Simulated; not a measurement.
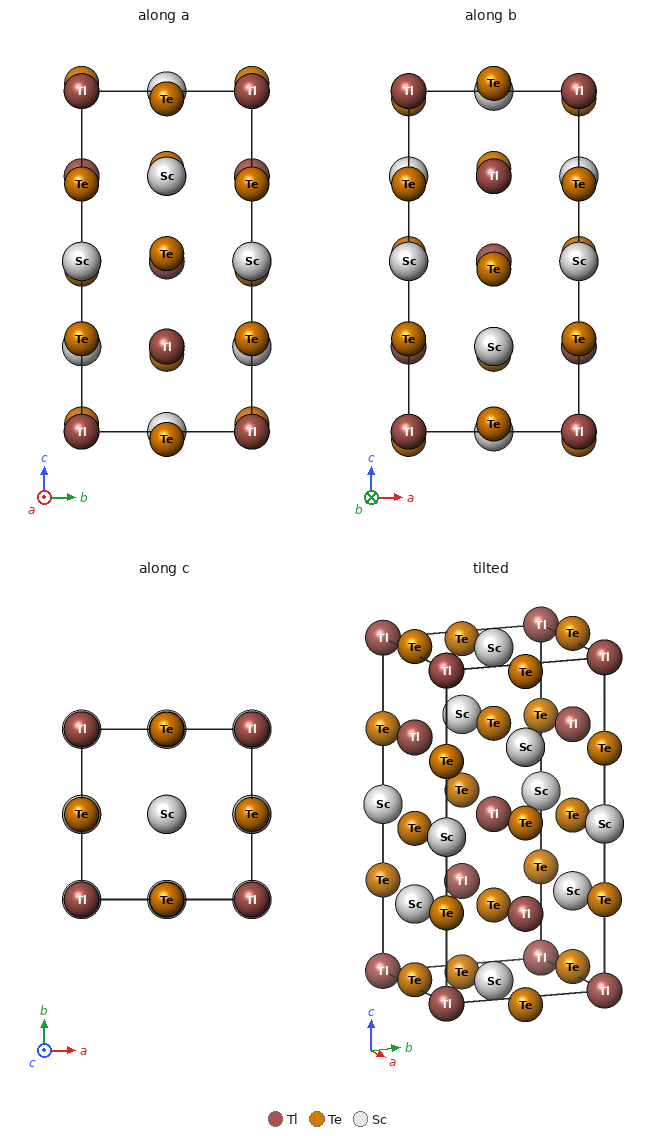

The image is a spheres-only drawing of a crystal, viewed along the a axis, along the b axis, along the c axis and slightly off an axis. Atoms at the boundary of the conventional unit cell (the box) are drawn once for each face, edge or corner they touch.

Lattice parameters: a = 6.317 Å, b = 6.317 Å, c = 12.635 Å, α = 90.00°, β = 90.00°, γ = 90.00°.

Q: Put the structure into a table of Wyckoff sites, with free fractional coordinates to two decimals.

A: Space group I4_1/amd:1 (No. 141).
```tsv
atom	site	x	y	z
Tl	4a	0.00	0.50	0.25
Te	8e	0.50	0.00	0.48
Sc	4b	0.50	0.00	0.25
```

Provenance: a structure type filled with these elements by a generator (whether the compound takes this form wasn't checked). Earlier steps of the study may have refined or changed the cell and positions. It was set up as input for a calculation with the program.

Cost: the run behind this (8 atoms in its input) was stopped at its time limit after 7.4 min of wall time on 2 threads of AMD EPYC 7R13 (Zen 3), with a peak memory of 8 GiB. The host was shared, and the program was a development build.
